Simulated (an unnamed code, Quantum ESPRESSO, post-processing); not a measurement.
# Hf(0001), 4 layers, one monolayer of F on fcc sites: capacitance across a vacuum gap, part 3 of 5

Wanted: the capacitance of Hf(0001), 4 layers, one monolayer of F on fcc sites by the effective screening medium.

Quantum ESPRESSO 7.5; plane-wave DFT, PBE, GBRV ultrasoft pseudopotentials; geometry by the unnamed code with PAW datasets.

So far. Step 5 (SCF with pw.x): The run needed 29 iterations to bring the estimated error under 1e-08 Ry. Step 5 (SCF with pw.x): The electrode's potential over the Fermi level goes from 2.008 to 3.873 eV, the far face's from 4.451 to 4.452 eV.

**6. SCF with pw.x: charge 0.0133 e**

q3.in

```
&control
  prefix = 'q3'
  outdir = './out'
  pseudo_dir = './pseudo'
  calculation = 'scf'
  tprnfor = .true.
/
&system
  ibrav = 0
  nat = 5
  ntyp = 2
  ecutwfc = 40
  ecutrho = 200
  occupations = 'smearing'
  smearing = 'mv'
  degauss = 0.02
  assume_isolated = 'esm'
  esm_bc = 'bc3'
  tot_charge = 0.0133
/
&electrons
  conv_thr = 1e-08
  mixing_beta = 0.4
  electron_maxstep = 120
  mixing_mode = 'local-TF'
  startingpot = 'file'
/
ATOMIC_SPECIES
  Hf  178.4900  hf_pbe_v1.uspp.F.UPF
  F   18.9984  f_pbe_v1.4.uspp.F.UPF
CELL_PARAMETERS angstrom
  3.19999999999411 0.00000000000000 0.00000000000000
  1.59999999999705 2.77128129210510 0.00000000000000
  0.00000000000000 0.00000000000000 25.59360000000000
ATOMIC_POSITIONS crystal
  Hf  0.666666666667 0.666666666667 -0.123831763599
  Hf  -0.000000000000 -0.000000000000 -0.024932038599
  Hf  0.666666666667 0.666666666667 0.078573157453
  Hf  -0.000000000000 -0.000000000000 0.172673509532
  F   0.333333333333 0.333333333333 0.225294629315
K_POINTS automatic
  12 12 1 0 0 0
```

Command:

```
$ cp -r out/q2.save out/q3.save
$ OMP_NUM_THREADS=1 mpirun -n 4 pw.x -nk 4 -in q3.in > q3.out
```

The program printed:

```text
[banner, memory and clock lines left out]
Program PWSCF v.7.5 starts
[...]
Message from routine setup:
[...]
number of electrons       =        54.99
     number of Kohn-Sham states=           33
     kinetic-energy cutoff     =      40.0000  Ry
     charge density cutoff     =     200.0000  Ry
[...]
number of k points=    19  Marzari-Vanderbilt smearing, width (Ry)=  0.0200
[...]
Dense  grid:    73183 G-vectors     FFT dimensions: (  27,  27, 225)
[...]
The initial density is read from file :
[...]
negative rho (up, down):  4.411E-01 0.000E+00
     Starting wfcs are   56 randomized atomic wfcs
[...]
negative rho (up, down):  4.417E-01 0.000E+00
[...]
estimated scf accuracy    <       0.75921440 Ry
[...]
negative rho (up, down):  4.421E-01 0.000E+00
[...]
estimated scf accuracy    <       0.14555001 Ry
[...]
negative rho (up, down):  4.422E-01 0.000E+00
[...]
estimated scf accuracy    <       0.02929808 Ry
[...]
negative rho (up, down):  4.412E-01 0.000E+00
[...]
estimated scf accuracy    <       0.00295452 Ry
[...]
negative rho (up, down):  4.413E-01 0.000E+00
[...]
estimated scf accuracy    <       0.01491352 Ry
[...]
negative rho (up, down):  4.413E-01 0.000E+00
[...]
estimated scf accuracy    <       0.00557676 Ry
[...]
negative rho (up, down):  4.411E-01 0.000E+00
[...]
estimated scf accuracy    <       0.00213633 Ry
[...]
negative rho (up, down):  4.411E-01 0.000E+00
[...]
estimated scf accuracy    <       0.00149985 Ry
[...]
negative rho (up, down):  4.411E-01 0.000E+00
[...]
estimated scf accuracy    <       0.00092247 Ry
[...]
negative rho (up, down):  4.411E-01 0.000E+00
[...]
estimated scf accuracy    <       0.00031897 Ry
[...]
negative rho (up, down):  4.411E-01 0.000E+00
[...]
estimated scf accuracy    <       0.00015335 Ry
[...]
negative rho (up, down):  4.411E-01 0.000E+00
[...]
estimated scf accuracy    <       0.00017512 Ry
[...]
negative rho (up, down):  4.411E-01 0.000E+00
[...]
estimated scf accuracy    <       0.00017595 Ry
[...]
negative rho (up, down):  4.410E-01 0.000E+00
[...]
estimated scf accuracy    <       0.00013934 Ry
[...]
negative rho (up, down):  4.410E-01 0.000E+00
[...]
estimated scf accuracy    <       0.00005964 Ry
[...]
negative rho (up, down):  4.410E-01 0.000E+00
[...]
estimated scf accuracy    <       0.00012944 Ry
[...]
negative rho (up, down):  4.411E-01 0.000E+00
[...]
estimated scf accuracy    <       0.00011306 Ry
[...]
negative rho (up, down):  4.412E-01 0.000E+00
[...]
estimated scf accuracy    <       0.00007647 Ry
[...]
negative rho (up, down):  4.411E-01 0.000E+00
[...]
estimated scf accuracy    <       0.00007159 Ry
[...]
negative rho (up, down):  4.411E-01 0.000E+00
[...]
estimated scf accuracy    <       0.00000502 Ry
[...]
negative rho (up, down):  4.411E-01 0.000E+00
[...]
estimated scf accuracy    <       0.00001549 Ry
[...]
negative rho (up, down):  4.412E-01 0.000E+00
[...]
estimated scf accuracy    <       0.00000201 Ry
[...]
negative rho (up, down):  4.412E-01 0.000E+00
[...]
estimated scf accuracy    <       0.00000992 Ry
[...]
negative rho (up, down):  4.412E-01 0.000E+00
[...]
estimated scf accuracy    <       0.00000759 Ry
[...]
negative rho (up, down):  4.412E-01 0.000E+00
[...]
estimated scf accuracy    <       0.00000079 Ry
[...]
negative rho (up, down):  4.412E-01 0.000E+00
[...]
estimated scf accuracy    <       0.00000019 Ry
[...]
negative rho (up, down):  4.412E-01 0.000E+00
[...]
estimated scf accuracy    <       0.00000040 Ry
[...]
negative rho (up, down):  4.412E-01 0.000E+00
[...]
estimated scf accuracy    <       0.00000003 Ry
[...]
negative rho (up, down):  4.412E-01 0.000E+00
[...]
estimated scf accuracy    <       0.00000005 Ry
[...]
negative rho (up, down):  4.412E-01 0.000E+00
[...]
the Fermi energy is    -5.7435 ev
!    total energy              =    -684.55748178 Ry
     estimated scf accuracy    <          5.2E-09 Ry
     smearing contrib. (-TS)   =      -0.00225548 Ry
     internal energy E=F+TS    =    -684.55522630 Ry
[...]
one-electron contribution =  -43893.27782196 Ry
     hartree contribution      =   21928.56357673 Ry
     xc contribution           =    -312.10705251 Ry
     ewald contribution        =   21592.26607143 Ry
     convergence has been achieved in  30 iterations
     negative rho (up, down):  4.412E-01 0.000E+00
[...]
Total force =     0.038057     Total SCF correction =     0.000421
[...]
```

Read from the output:

| Item | Value |
| --- | --- |
| Fermi energy | -5.744 eV |
| vacuum line at the lower end of the cell, over the Fermi level | 4.461 eV |
| slope of the potential above | 0.2711 eV/Å |
| vacuum line at the upper end of the cell, over the Fermi level | 5.743 eV |

The electrode's potential over the Fermi level goes from 3.873 to 5.743 eV, the far face's from 4.452 to 4.461 eV.

**7. Self-consistent run: charge 0.0266 e**

q4.in, as its differences from the input of step 6:

```diff
@@ -1,3 +1,3 @@
 &control
-  prefix = 'q3'
+  prefix = 'q4'
   outdir = './out'
@@ -18,3 +18,3 @@
   esm_bc = 'bc3'
-  tot_charge = 0.0133
+  tot_charge = 0.0266
 /
```

Command:

```
$ cp -r out/q3.save out/q4.save
$ OMP_NUM_THREADS=1 mpirun -n 4 pw.x -nk 4 -in q4.in > q4.out
```

The program printed:

```text
[banner, memory and clock lines left out]
Program PWSCF v.7.5 starts
[...]
Message from routine setup:
[...]
number of electrons       =        54.97
     number of Kohn-Sham states=           33
     kinetic-energy cutoff     =      40.0000  Ry
     charge density cutoff     =     200.0000  Ry
[...]
number of k points=    19  Marzari-Vanderbilt smearing, width (Ry)=  0.0200
[...]
Dense  grid:    73183 G-vectors     FFT dimensions: (  27,  27, 225)
[...]
The initial density is read from file :
[...]
negative rho (up, down):  4.411E-01 0.000E+00
     Starting wfcs are   56 randomized atomic wfcs
[...]
negative rho (up, down):  4.418E-01 0.000E+00
[...]
estimated scf accuracy    <       0.74356203 Ry
[...]
negative rho (up, down):  4.421E-01 0.000E+00
[...]
estimated scf accuracy    <       0.14196030 Ry
[...]
negative rho (up, down):  4.422E-01 0.000E+00
[...]
estimated scf accuracy    <       0.02841089 Ry
[...]
negative rho (up, down):  4.412E-01 0.000E+00
[...]
estimated scf accuracy    <       0.00285842 Ry
[...]
negative rho (up, down):  4.413E-01 0.000E+00
[...]
estimated scf accuracy    <       0.01405880 Ry
[...]
negative rho (up, down):  4.413E-01 0.000E+00
[...]
estimated scf accuracy    <       0.00540040 Ry
[...]
negative rho (up, down):  4.411E-01 0.000E+00
[...]
estimated scf accuracy    <       0.00192922 Ry
[...]
negative rho (up, down):  4.411E-01 0.000E+00
[...]
estimated scf accuracy    <       0.00136414 Ry
[...]
negative rho (up, down):  4.412E-01 0.000E+00
[...]
estimated scf accuracy    <       0.00072969 Ry
[...]
negative rho (up, down):  4.412E-01 0.000E+00
[...]
estimated scf accuracy    <       0.00030319 Ry
[...]
negative rho (up, down):  4.412E-01 0.000E+00
[...]
estimated scf accuracy    <       0.00032511 Ry
[...]
negative rho (up, down):  4.412E-01 0.000E+00
[...]
estimated scf accuracy    <       0.00036575 Ry
[...]
negative rho (up, down):  4.414E-01 0.000E+00
[...]
estimated scf accuracy    <       0.00039912 Ry
[...]
negative rho (up, down):  4.413E-01 0.000E+00
[...]
estimated scf accuracy    <       0.00011061 Ry
[...]
negative rho (up, down):  4.413E-01 0.000E+00
[...]
estimated scf accuracy    <       0.00015944 Ry
[...]
negative rho (up, down):  4.413E-01 0.000E+00
[...]
estimated scf accuracy    <       0.00020052 Ry
[...]
negative rho (up, down):  4.413E-01 0.000E+00
[...]
estimated scf accuracy    <       0.00077386 Ry
[...]
negative rho (up, down):  4.413E-01 0.000E+00
[...]
estimated scf accuracy    <       0.00054321 Ry
[...]
negative rho (up, down):  4.413E-01 0.000E+00
[...]
estimated scf accuracy    <       0.00052142 Ry
[...]
negative rho (up, down):  4.413E-01 0.000E+00
[...]
estimated scf accuracy    <       0.00009650 Ry
[...]
negative rho (up, down):  4.414E-01 0.000E+00
[...]
estimated scf accuracy    <       0.00013834 Ry
[...]
negative rho (up, down):  4.413E-01 0.000E+00
[...]
estimated scf accuracy    <       0.00023371 Ry
[...]
negative rho (up, down):  4.412E-01 0.000E+00
[...]
estimated scf accuracy    <       0.00011484 Ry
[...]
negative rho (up, down):  4.412E-01 0.000E+00
[...]
estimated scf accuracy    <       0.00004699 Ry
[...]
negative rho (up, down):  4.411E-01 0.000E+00
[...]
estimated scf accuracy    <       0.00000800 Ry
[...]
negative rho (up, down):  4.411E-01 0.000E+00
[...]
estimated scf accuracy    <       0.00000251 Ry
[...]
negative rho (up, down):  4.412E-01 0.000E+00
[...]
estimated scf accuracy    <       0.00000180 Ry
[...]
negative rho (up, down):  4.412E-01 0.000E+00
[...]
estimated scf accuracy    <       0.00000371 Ry
[...]
negative rho (up, down):  4.412E-01 0.000E+00
[...]
estimated scf accuracy    <       0.00000090 Ry
[...]
negative rho (up, down):  4.413E-01 0.000E+00
[...]
estimated scf accuracy    <       0.00000033 Ry
[...]
negative rho (up, down):  4.413E-01 0.000E+00
[...]
estimated scf accuracy    <       0.00000019 Ry
[...]
negative rho (up, down):  4.413E-01 0.000E+00
[...]
estimated scf accuracy    <       0.00000006 Ry
[...]
negative rho (up, down):  4.413E-01 0.000E+00
[...]
estimated scf accuracy    <       0.00000003 Ry
[...]
negative rho (up, down):  4.413E-01 0.000E+00
[...]
estimated scf accuracy    <       0.00000001 Ry
[...]
negative rho (up, down):  4.413E-01 0.000E+00
[...]
the Fermi energy is    -7.6192 ev
!    total energy              =    -684.55095107 Ry
     estimated scf accuracy    <          2.0E-09 Ry
     smearing contrib. (-TS)   =      -0.00220135 Ry
     internal energy E=F+TS    =    -684.54874973 Ry
[...]
one-electron contribution =  -43885.75481046 Ry
     hartree contribution      =   21921.03693246 Ry
     xc contribution           =    -312.09694315 Ry
     ewald contribution        =   21592.26607143 Ry
     convergence has been achieved in  35 iterations
     negative rho (up, down):  4.413E-01 0.000E+00
[...]
Total force =     0.039949     Total SCF correction =     0.000138
[...]
```

Numbers from this step:

- Fermi energy: -7.619 eV
- vacuum line at the lower end of the cell, over the Fermi level: 4.454 eV
- slope of the potential above: 0.5423 eV/Å
- vacuum line at the upper end of the cell, over the Fermi level: 7.619 eV

The electrode's potential over the Fermi level goes from 5.743 to 7.619 eV, the far face's from 4.461 to 4.454 eV.

**8. Self-consistent run: charge 0.0532 e**

q5.in, as its differences from the input of step 7:

```diff
@@ -1,3 +1,3 @@
 &control
-  prefix = 'q4'
+  prefix = 'q5'
   outdir = './out'
@@ -18,3 +18,3 @@
   esm_bc = 'bc3'
-  tot_charge = 0.0266
+  tot_charge = 0.0532
 /
```

Command:

```
$ cp -r out/q4.save out/q5.save
$ OMP_NUM_THREADS=1 mpirun -n 4 pw.x -nk 4 -in q5.in > q5.out
```

The program printed:

```text
[banner, memory and clock lines left out]
Program PWSCF v.7.5 starts
[...]
Message from routine setup:
[...]
number of electrons       =        54.95
     number of Kohn-Sham states=           33
     kinetic-energy cutoff     =      40.0000  Ry
     charge density cutoff     =     200.0000  Ry
[...]
number of k points=    19  Marzari-Vanderbilt smearing, width (Ry)=  0.0200
[...]
Dense  grid:    73183 G-vectors     FFT dimensions: (  27,  27, 225)
[...]
The initial density is read from file :
[...]
negative rho (up, down):  4.411E-01 0.000E+00
     Starting wfcs are   56 randomized atomic wfcs
[...]
negative rho (up, down):  4.429E-01 0.000E+00
[...]
estimated scf accuracy    <       5.21439163 Ry
[...]
negative rho (up, down):  4.435E-01 0.000E+00
[...]
estimated scf accuracy    <       0.28038402 Ry
[...]
negative rho (up, down):  4.446E-01 0.000E+00
[...]
estimated scf accuracy    <       0.12777811 Ry
[...]
negative rho (up, down):  4.432E-01 0.000E+00
[...]
estimated scf accuracy    <       0.01308851 Ry
[...]
negative rho (up, down):  4.429E-01 0.000E+00
[...]
estimated scf accuracy    <       0.23559637 Ry
[...]
negative rho (up, down):  4.426E-01 0.000E+00
[...]
estimated scf accuracy    <       0.04287936 Ry
[...]
negative rho (up, down):  4.414E-01 0.000E+00
[...]
estimated scf accuracy    <       0.02234836 Ry
[...]
negative rho (up, down):  4.412E-01 0.000E+00
[...]
estimated scf accuracy    <       0.09991132 Ry
[...]
negative rho (up, down):  4.412E-01 0.000E+00
[...]
estimated scf accuracy    <       0.06063693 Ry
[...]
negative rho (up, down):  4.412E-01 0.000E+00
[...]
estimated scf accuracy    <       0.04727734 Ry
[...]
negative rho (up, down):  4.412E-01 0.000E+00
[...]
estimated scf accuracy    <       0.00761232 Ry
[...]
negative rho (up, down):  4.412E-01 0.000E+00
[...]
estimated scf accuracy    <       0.00035630 Ry
[...]
negative rho (up, down):  4.412E-01 0.000E+00
[...]
estimated scf accuracy    <       0.00281161 Ry
[...]
negative rho (up, down):  4.413E-01 0.000E+00
[...]
estimated scf accuracy    <       0.00416081 Ry
[...]
negative rho (up, down):  4.413E-01 0.000E+00
[...]
estimated scf accuracy    <       0.00119325 Ry
[...]
negative rho (up, down):  4.413E-01 0.000E+00
[...]
estimated scf accuracy    <       0.00131912 Ry
[...]
negative rho (up, down):  4.414E-01 0.000E+00
[...]
estimated scf accuracy    <       0.00372783 Ry
[...]
negative rho (up, down):  4.413E-01 0.000E+00
[...]
estimated scf accuracy    <       0.00334790 Ry
[...]
negative rho (up, down):  4.412E-01 0.000E+00
[...]
estimated scf accuracy    <       0.00218436 Ry
[...]
negative rho (up, down):  4.412E-01 0.000E+00
[...]
estimated scf accuracy    <       0.00081455 Ry
[...]
negative rho (up, down):  4.412E-01 0.000E+00
[...]
estimated scf accuracy    <       0.00084699 Ry
[...]
negative rho (up, down):  4.412E-01 0.000E+00
[...]
estimated scf accuracy    <       0.00002233 Ry
[...]
negative rho (up, down):  4.412E-01 0.000E+00
[...]
estimated scf accuracy    <       0.00002418 Ry
[...]
negative rho (up, down):  4.413E-01 0.000E+00
[...]
estimated scf accuracy    <       0.00001633 Ry
[...]
negative rho (up, down):  4.413E-01 0.000E+00
[...]
estimated scf accuracy    <       0.00003742 Ry
[...]
negative rho (up, down):  4.413E-01 0.000E+00
[...]
estimated scf accuracy    <       0.00003049 Ry
[...]
negative rho (up, down):  4.413E-01 0.000E+00
[...]
estimated scf accuracy    <       0.00002802 Ry
[...]
negative rho (up, down):  4.414E-01 0.000E+00
[...]
estimated scf accuracy    <       0.00001084 Ry
[...]
negative rho (up, down):  4.414E-01 0.000E+00
[...]
estimated scf accuracy    <       0.00000665 Ry
[...]
negative rho (up, down):  4.414E-01 0.000E+00
[...]
estimated scf accuracy    <       0.00000410 Ry
[...]
negative rho (up, down):  4.414E-01 0.000E+00
[...]
estimated scf accuracy    <       0.00000047 Ry
[...]
negative rho (up, down):  4.414E-01 0.000E+00
[...]
estimated scf accuracy    <       0.00000021 Ry
[...]
negative rho (up, down):  4.414E-01 0.000E+00
[...]
estimated scf accuracy    <       0.00000005 Ry
[...]
negative rho (up, down):  4.414E-01 0.000E+00
[...]
estimated scf accuracy    <       0.00000002 Ry
[...]
negative rho (up, down):  4.414E-01 0.000E+00
[...]
the Fermi energy is   -11.3897 ev
!    total energy              =    -684.53237224 Ry
     estimated scf accuracy    <          4.2E-09 Ry
     smearing contrib. (-TS)   =      -0.00209302 Ry
     internal energy E=F+TS    =    -684.53027922 Ry
[...]
one-electron contribution =  -43870.67072765 Ry
     hartree contribution      =   21905.95061641 Ry
     xc contribution           =    -312.07623941 Ry
     ewald contribution        =   21592.26607143 Ry
     convergence has been achieved in  35 iterations
     negative rho (up, down):  4.414E-01 0.000E+00
[...]
Total force =     0.045381     Total SCF correction =     0.000343
[...]
```

Numbers from this step:

| Item | Value |
| --- | --- |
| Fermi energy | -11.39 eV |
| vacuum line at the lower end of the cell, over the Fermi level | 4.453 eV |
| slope of the potential above | 1.085 eV/Å |
| vacuum line at the upper end of the cell, over the Fermi level | 11.39 eV |

The electrode's potential over the Fermi level goes from 7.619 to 11.389 eV, the far face's from 4.454 to 4.453 eV.

Gauss's law asks for a slope of 180.95 q/A = 1.086 eV/Å in the gap; the run gives 1.085.

Each curve counts from the Fermi level of its own run.

The potential energy (potential at -0.0133 e) oscillates, so the rows of the table below give means over windows of 2.28 Å about each position, cut where the curve ends. Its maxima inside the range that stand out by 2 % of the span (Å: eV): -1.9: -0.461, 0.7: -0.0329, 3.2: -1.19, 5.2: -6.92, 7.3: 3.43. Its minima: -3.5: -7.84, -0.3: -7.52, 1.7: -7.47, 4.8: -8.65, 5.7: -8.04.

The runs together. The potential energy by z; means over each step:

```
 z (Å)  potential at -0.0133 e (eV)  potential at 0 e (eV)  potential at 0.0133 e (eV)  potential at 0.0266 e (eV)  potential at 0.0532 e (eV)
-11.60                         4.45                   4.45                        4.46                        4.45                        4.45
 -9.32                         4.45                   4.45                        4.46                        4.45                        4.45
 -7.04                         4.41                   4.41                        4.42                        4.41                        4.41
 -4.76                        0.780                  0.781                       0.789                       0.782                       0.780
 -2.48                        -4.73                  -4.73                       -4.72                       -4.73                       -4.73
 -0.20                        -4.81                  -4.81                       -4.81                       -4.81                       -4.81
  2.08                        -5.26                  -5.26                       -5.25                       -5.25                       -5.24
  4.36                        -6.50                  -6.48                       -6.46                       -6.44                       -6.40
  6.64                        0.224                  0.472                       0.722                       0.974                        1.49
  8.92                         3.06                   3.87                        4.69                        5.51                        7.18
 11.20                         2.44                   3.87                        5.31                        6.75                        9.66
```

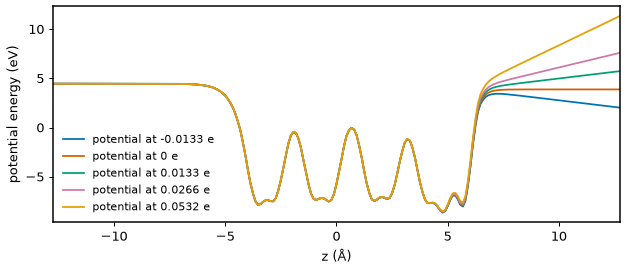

Potential energy, plotted against z.

**9. Potential against charge, and the capacitance**

This step gave:

- mean capacitance (straight-line fit): 1.281 μF/cm²
- effective gap ε₀/C: 6.914 Å

Electrode's potential less the Fermi level against charge of the slab:

```
charge of the slab (1e13 e/cm²)  electrode's potential less the Fermi level (eV)
                          -1.50                                             2.01
                           0.00                                             3.87
                           1.50                                             5.74
                           3.00                                             7.62
                           6.00                                             11.4
```

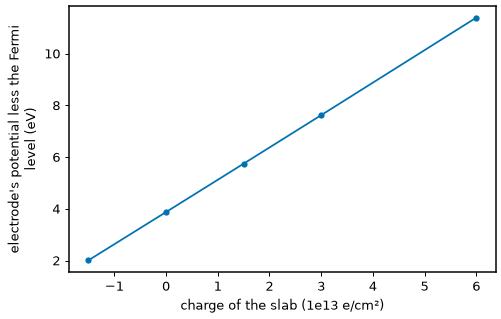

Electrode's potential less the Fermi level against charge of the slab.

Differential capacitance against charge of the slab:

```
charge of the slab (1e13 e/cm²)  differential capacitance (μF/cm²)
                          -0.75                               1.29
                           0.75                               1.28
                           2.25                               1.28
                           4.50                               1.27
```

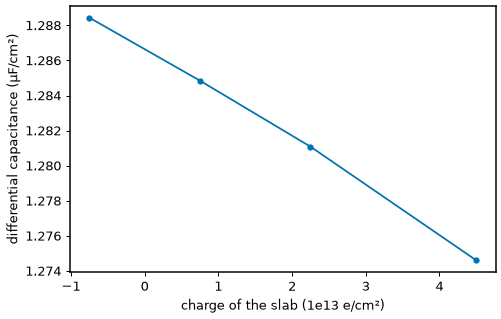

Differential capacitance against charge of the slab.

[end of part 3 of 5]

[Logs are printed without paths, hosts, clocks, repeated set-up lines and the standing remarks that a program may print on its own settings, such as how far it seeks lower states.]

[Hosts, paths, dates, database ids (printed as entryN), source tags and the programs' standing remarks are cut or masked in the printed files.]

[Maps of the electrostatic potential energy from the unnamed code leave out the sawtooth potential of an applied field or a dipole correction, so their vacuum need not be flat; planar profiles and work functions include it.]
